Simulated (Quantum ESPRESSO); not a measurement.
# Tuning the work function of Al(100), part 3 of 8

Wanted: work-function changes of Al(100) along a row of adsorbates.

Quantum ESPRESSO 7.5; plane-wave DFT, PBE, GBRV ultrasoft pseudopotentials.

So far. Step 3 (Self-consistent run, clean face): Inside the slab this potential holds the local part of the pseudopotentials, which can be repulsive at the nuclei; only its value in the vacuum has a meaning of its own. Step 4 (Projections on atomic orbitals, clean face): The atomic orbitals miss 1.5 % of the occupied states; for empty states the projections can miss much more.

### Step 5. Relaxation with pw.x, H overlayer

System of this step: Al(100), 5 layers, one monolayer of H on hollow sites. The cell holds 6 atoms: 5 Al and 1 H. Its edges and angles: a = 2.864 Å, b = 2.864 Å, c = 27.100 Å, α = 90.0°, β = 90.0°, γ = 90.0°. It derives from Al. Vacuum lies along c.

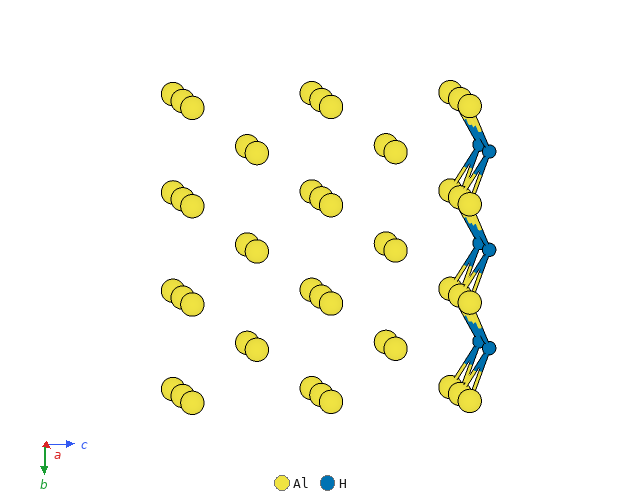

The cell of this step (aluminium yellow, hydrogen blue). 2×3×1 cells are drawn. Some periodic images of atoms are drawn too.

H.relax.in

```
&control
  prefix = 'H.relax'
  outdir = './out'
  pseudo_dir = './pseudo'
  nstep = 40
  forc_conv_thr = 0.001
  calculation = 'relax'
/
&system
  ibrav = 0
  nat = 6
  ntyp = 2
  ecutwfc = 40
  ecutrho = 200
  occupations = 'smearing'
  smearing = 'mv'
  degauss = 0.02
/
&electrons
  conv_thr = 1e-07
  mixing_beta = 0.4
  electron_maxstep = 120
  mixing_mode = 'local-TF'
/
&ions
/
ATOMIC_SPECIES
  Al  26.9815  al_pbe_v1.uspp.F.UPF
  H   1.0080  h_pbe_v1.4.uspp.F.UPF
CELL_PARAMETERS angstrom
  2.86378246380552 0.00000000000000 0.00000000000000
  0.00000000000000 2.86378246380552 0.00000000000000
  0.00000000000000 0.00000000000000 27.10000000000000
ATOMIC_POSITIONS crystal
  Al  0.000000000000 0.000000000000 0.306273062731 0 0 0
  Al  0.500000000000 0.500000000000 0.380996309963 0 0 0
  Al  0.000000000000 0.000000000000 0.455719557196 0 0 0
  Al  0.500000000000 0.500000000000 0.530442804428
  Al  0.000000000000 0.000000000000 0.605166051661
  H   0.500000000000 0.500000000000 0.631258552811
K_POINTS automatic
  8 8 1 0 0 0
```

On the command line:

```
> OMP_NUM_THREADS=1 mpirun -n 2 pw.x -nk 2 -in H.relax.in > H.relax.out
```

Output:

```text
[banner, memory and clock lines left out]
Program PWSCF v.7.5 starts
[...]
Message from routine setup:
[...]
number of electrons       =        16.00
     number of Kohn-Sham states=           12
     kinetic-energy cutoff     =      40.0000  Ry
     charge density cutoff     =     200.0000  Ry
[...]
number of k points=    15  Marzari-Vanderbilt smearing, width (Ry)=  0.0200
[...]
Dense  grid:    71623 G-vectors     FFT dimensions: (  25,  25, 240)
[...]
negative rho (up, down):  2.271E-04 0.000E+00
     Starting wfcs are   21 randomized atomic wfcs
[...]
negative rho (up, down):  4.638E-06 0.000E+00
[...]
estimated scf accuracy    <       0.35203271 Ry
[...]
estimated scf accuracy    <       0.20733774 Ry
[...]
estimated scf accuracy    <       0.02634719 Ry
[...]
negative rho (up, down):  3.898E-05 0.000E+00
[...]
estimated scf accuracy    <       0.01439364 Ry
[...]
negative rho (up, down):  1.726E-05 0.000E+00
[...]
estimated scf accuracy    <       0.00518348 Ry
[...]
negative rho (up, down):  8.736E-07 0.000E+00
[...]
estimated scf accuracy    <       0.00286342 Ry
[...]
negative rho (up, down):  2.145E-03 0.000E+00
[...]
estimated scf accuracy    <       0.00209518 Ry
[...]
negative rho (up, down):  1.215E-02 0.000E+00
[...]
estimated scf accuracy    <       0.00113526 Ry
[...]
negative rho (up, down):  4.857E-03 0.000E+00
[...]
estimated scf accuracy    <       0.00058204 Ry
[...]
negative rho (up, down):  4.633E-03 0.000E+00
[...]
estimated scf accuracy    <       0.00020654 Ry
[...]
negative rho (up, down):  1.008E-03 0.000E+00
[...]
estimated scf accuracy    <       0.00005192 Ry
[...]
negative rho (up, down):  5.398E-04 0.000E+00
[...]
estimated scf accuracy    <       0.00000655 Ry
[...]
negative rho (up, down):  3.014E-04 0.000E+00
[...]
estimated scf accuracy    <       0.00000060 Ry
[...]
negative rho (up, down):  2.968E-04 0.000E+00
[...]
estimated scf accuracy    <       0.00000012 Ry
[...]
negative rho (up, down):  2.914E-04 0.000E+00
[...]
the Fermi energy is     0.5083 ev
!    total energy              =     -34.59633890 Ry
     estimated scf accuracy    <       0.00000008 Ry
     smearing contrib. (-TS)   =      -0.00147003 Ry
     internal energy E=F+TS    =     -34.59486887 Ry
[...]
one-electron contribution =    -332.82469967 Ry
     hartree contribution      =     170.06546886 Ry
     xc contribution           =     -21.96084642 Ry
     ewald contribution        =     150.12520836 Ry
     convergence has been achieved in  15 iterations
     negative rho (up, down):  2.914E-04 0.000E+00
[...]
Total force =     0.006144     Total SCF correction =     0.000174
[...]
negative rho (up, down):  2.912E-04 0.000E+00
[...]
negative rho (up, down):  2.922E-04 0.000E+00
[...]
estimated scf accuracy    <       0.00001571 Ry
[...]
negative rho (up, down):  2.941E-04 0.000E+00
[...]
estimated scf accuracy    <       0.00000651 Ry
[...]
negative rho (up, down):  2.916E-04 0.000E+00
[...]
the Fermi energy is     0.5085 ev
!    total energy              =     -34.59637478 Ry
     estimated scf accuracy    <       0.00000007 Ry
     smearing contrib. (-TS)   =      -0.00147993 Ry
     internal energy E=F+TS    =     -34.59489485 Ry
[...]
one-electron contribution =    -332.83982093 Ry
     hartree contribution      =     170.07263347 Ry
     xc contribution           =     -21.96065966 Ry
     ewald contribution        =     150.13295227 Ry
     convergence has been achieved in   3 iterations
     negative rho (up, down):  2.916E-04 0.000E+00
[...]
Total force =     0.005514     Total SCF correction =     0.000212
[...]
WARNING: bfgs curvature condition failed, Theta= 0.892
[...]
negative rho (up, down):  2.913E-04 0.000E+00
[...]
negative rho (up, down):  2.921E-04 0.000E+00
[...]
estimated scf accuracy    <       0.00002530 Ry
[...]
negative rho (up, down):  2.937E-04 0.000E+00
[...]
estimated scf accuracy    <       0.00001090 Ry
[...]
negative rho (up, down):  2.937E-04 0.000E+00
[...]
estimated scf accuracy    <       0.00000013 Ry
[...]
negative rho (up, down):  2.936E-04 0.000E+00
[...]
estimated scf accuracy    <       0.00000003 Ry
[...]
negative rho (up, down):  2.935E-04 0.000E+00
[...]
estimated scf accuracy    <          9.2E-09 Ry
[...]
negative rho (up, down):  2.926E-04 0.000E+00
[...]
estimated scf accuracy    <          3.5E-09 Ry
[...]
negative rho (up, down):  2.924E-04 0.000E+00
[...]
estimated scf accuracy    <          3.6E-09 Ry
[...]
negative rho (up, down):  2.918E-04 0.000E+00
[...]
the Fermi energy is     0.5083 ev
!    total energy              =     -34.59641033 Ry
     estimated scf accuracy    <          7.2E-10 Ry
     smearing contrib. (-TS)   =      -0.00149215 Ry
     internal energy E=F+TS    =     -34.59491818 Ry
[...]
one-electron contribution =    -332.85832351 Ry
     hartree contribution      =     170.08162451 Ry
     xc contribution           =     -21.96044109 Ry
     ewald contribution        =     150.14222192 Ry
     convergence has been achieved in   8 iterations
     negative rho (up, down):  2.918E-04 0.000E+00
[...]
Total force =     0.004889     Total SCF correction =     0.000037
[...]
negative rho (up, down):  2.913E-04 0.000E+00
[...]
negative rho (up, down):  2.929E-04 0.000E+00
[...]
estimated scf accuracy    <       0.00001071 Ry
[...]
negative rho (up, down):  2.965E-04 0.000E+00
[...]
estimated scf accuracy    <       0.00000509 Ry
[...]
negative rho (up, down):  2.961E-04 0.000E+00
[...]
estimated scf accuracy    <       0.00000026 Ry
[...]
negative rho (up, down):  2.962E-04 0.000E+00
[...]
estimated scf accuracy    <       0.00000004 Ry
[...]
negative rho (up, down):  2.961E-04 0.000E+00
[...]
estimated scf accuracy    <       0.00000002 Ry
[...]
negative rho (up, down):  2.947E-04 0.000E+00
[...]
estimated scf accuracy    <          3.3E-09 Ry
[...]
negative rho (up, down):  2.945E-04 0.000E+00
[...]
estimated scf accuracy    <          3.8E-09 Ry
[...]
negative rho (up, down):  2.919E-04 0.000E+00
[...]
the Fermi energy is     0.5084 ev
!    total energy              =     -34.59645577 Ry
     estimated scf accuracy    <          4.5E-10 Ry
     smearing contrib. (-TS)   =      -0.00151008 Ry
     internal energy E=F+TS    =     -34.59494569 Ry
[...]
one-electron contribution =    -332.88808970 Ry
     hartree contribution      =     170.09586643 Ry
     xc contribution           =     -21.96013632 Ry
     ewald contribution        =     150.15741390 Ry
     convergence has been achieved in   8 iterations
     negative rho (up, down):  2.919E-04 0.000E+00
[...]
Total force =     0.003934     Total SCF correction =     0.000018
[...]
negative rho (up, down):  2.909E-04 0.000E+00
[...]
negative rho (up, down):  2.929E-04 0.000E+00
[...]
estimated scf accuracy    <       0.00002265 Ry
[...]
negative rho (up, down):  2.990E-04 0.000E+00
[...]
estimated scf accuracy    <       0.00001254 Ry
[...]
negative rho (up, down):  2.978E-04 0.000E+00
[...]
estimated scf accuracy    <       0.00000110 Ry
[...]
negative rho (up, down):  2.979E-04 0.000E+00
[...]
estimated scf accuracy    <       0.00000014 Ry
[...]
negative rho (up, down):  2.979E-04 0.000E+00
[...]
estimated scf accuracy    <       0.00000009 Ry
[...]
negative rho (up, down):  2.965E-04 0.000E+00
[...]
estimated scf accuracy    <       0.00000002 Ry
[...]
negative rho (up, down):  2.958E-04 0.000E+00
[...]
estimated scf accuracy    <       0.00000002 Ry
[...]
negative rho (up, down):  2.943E-04 0.000E+00
[...]
estimated scf accuracy    <          3.9E-09 Ry
[...]
negative rho (up, down):  2.929E-04 0.000E+00
[...]
estimated scf accuracy    <          3.1E-09 Ry
[...]
negative rho (up, down):  2.916E-04 0.000E+00
[...]
the Fermi energy is     0.5081 ev
!    total energy              =     -34.59650609 Ry
     estimated scf accuracy    <          7.8E-10 Ry
     smearing contrib. (-TS)   =      -0.00153833 Ry
     internal energy E=F+TS    =     -34.59496776 Ry
[...]
one-electron contribution =    -332.93689640 Ry
     hartree contribution      =     170.11937075 Ry
     xc contribution           =     -21.95970593 Ry
     ewald contribution        =     150.18226382 Ry
     convergence has been achieved in  10 iterations
     negative rho (up, down):  2.916E-04 0.000E+00
[...]
Total force =     0.002599     Total SCF correction =     0.000022
[...]
negative rho (up, down):  2.893E-04 0.000E+00
[...]
negative rho (up, down):  2.930E-04 0.000E+00
[...]
estimated scf accuracy    <       0.00005840 Ry
[...]
negative rho (up, down):  3.032E-04 0.000E+00
[...]
estimated scf accuracy    <       0.00002942 Ry
[...]
negative rho (up, down):  3.017E-04 0.000E+00
[...]
estimated scf accuracy    <       0.00000168 Ry
[...]
negative rho (up, down):  3.022E-04 0.000E+00
[...]
estimated scf accuracy    <       0.00000028 Ry
[...]
negative rho (up, down):  3.020E-04 0.000E+00
[...]
estimated scf accuracy    <       0.00000013 Ry
[...]
negative rho (up, down):  2.982E-04 0.000E+00
[...]
estimated scf accuracy    <       0.00000003 Ry
[...]
negative rho (up, down):  2.968E-04 0.000E+00
[...]
estimated scf accuracy    <       0.00000003 Ry
[...]
negative rho (up, down):  2.930E-04 0.000E+00
[...]
estimated scf accuracy    <          5.4E-09 Ry
[...]
negative rho (up, down):  2.919E-04 0.000E+00
[...]
estimated scf accuracy    <          8.2E-09 Ry
[...]
negative rho (up, down):  2.909E-04 0.000E+00
[...]
estimated scf accuracy    <          1.8E-09 Ry
[...]
negative rho (up, down):  2.901E-04 0.000E+00
[...]
the Fermi energy is     0.5074 ev
!    total energy              =     -34.59654089 Ry
     estimated scf accuracy    <          7.5E-10 Ry
     smearing contrib. (-TS)   =      -0.00158322 Ry
     internal energy E=F+TS    =     -34.59495767 Ry
[...]
one-electron contribution =    -333.01702899 Ry
     hartree contribution      =     170.15770492 Ry
     xc contribution           =     -21.95910588 Ry
     ewald contribution        =     150.22347227 Ry
     convergence has been achieved in  11 iterations
     negative rho (up, down):  2.901E-04 0.000E+00
[...]
Total force =     0.001462     Total SCF correction =     0.000015
[...]
negative rho (up, down):  2.897E-04 0.000E+00
[...]
negative rho (up, down):  2.909E-04 0.000E+00
[...]
estimated scf accuracy    <       0.00000176 Ry
[...]
negative rho (up, down):  2.935E-04 0.000E+00
[...]
estimated scf accuracy    <       0.00000078 Ry
[...]
negative rho (up, down):  2.932E-04 0.000E+00
[...]
estimated scf accuracy    <       0.00000005 Ry
[...]
negative rho (up, down):  2.937E-04 0.000E+00
[...]
estimated scf accuracy    <       0.00000002 Ry
[...]
negative rho (up, down):  2.935E-04 0.000E+00
[...]
estimated scf accuracy    <          3.3E-09 Ry
[...]
negative rho (up, down):  2.918E-04 0.000E+00
[...]
estimated scf accuracy    <          2.1E-09 Ry
[...]
negative rho (up, down):  2.917E-04 0.000E+00
[...]
estimated scf accuracy    <          1.2E-09 Ry
[...]
negative rho (up, down):  2.897E-04 0.000E+00
[...]
the Fermi energy is     0.5069 ev
!    total energy              =     -34.59654379 Ry
     estimated scf accuracy    <          4.5E-10 Ry
     smearing contrib. (-TS)   =      -0.00159267 Ry
     internal energy E=F+TS    =     -34.59495112 Ry
[...]
one-electron contribution =    -333.03615873 Ry
     hartree contribution      =     170.16669328 Ry
     xc contribution           =     -21.95900346 Ry
     ewald contribution        =     150.23351780 Ry
     convergence has been achieved in   8 iterations
     negative rho (up, down):  2.897E-04 0.000E+00
[...]
Total force =     0.001405     Total SCF correction =     0.000011
[...]
```

Run time: 70 s. Hardware: 2 MPI ranks of Intel Xeon Platinum 8375C at 2.90GHz (Ice Lake), shared host; peak memory 0.27 GiB; 2.3 min of CPU time.

Relaxation path:

| step | energy less that of the first step (eV) | largest force (eV/Å) |
| --- | --- | --- |
| 1 | 0.0000 | 0.1453 |
| 2 | -0.0005 | 0.1291 |
| 3 | -0.0010 | 0.1129 |
| 4 | -0.0016 | 0.0876 |
| 5 | -0.0023 | 0.0499 |
| 6 | -0.0027 | 0.0288 |
| 7 | -0.0028 | 0.0246 |

The atoms that moved most (Å):

| atom | dx | dy | dz | length |
| --- | --- | --- | --- | --- |
| Al4 | 0.000 | 0.000 | -0.031 | 0.031 |
| H6 | 0.000 | 0.000 | 0.017 | 0.017 |

 On the free atoms the largest force ends at 0.025 eV/Å.

Numbers from this step:

| Property | Result |
| --- | --- |
| free energy | -470.7100 eV |
| Fermi energy | 0.5069 eV |

(Part 3 of 8 ends here.)

[Logs are printed without paths, hosts, clocks, repeated set-up lines and the standing remarks that a program may print on its own settings, such as how far it seeks lower states.]

[Hosts, paths, dates, database ids (printed as entryN), source tags and the programs' standing remarks are cut or masked in the printed files.]

[Maps of the electrostatic potential energy from the unnamed code leave out the sawtooth potential of an applied field or a dipole correction, so their vacuum need not be flat; planar profiles and work functions include it.]
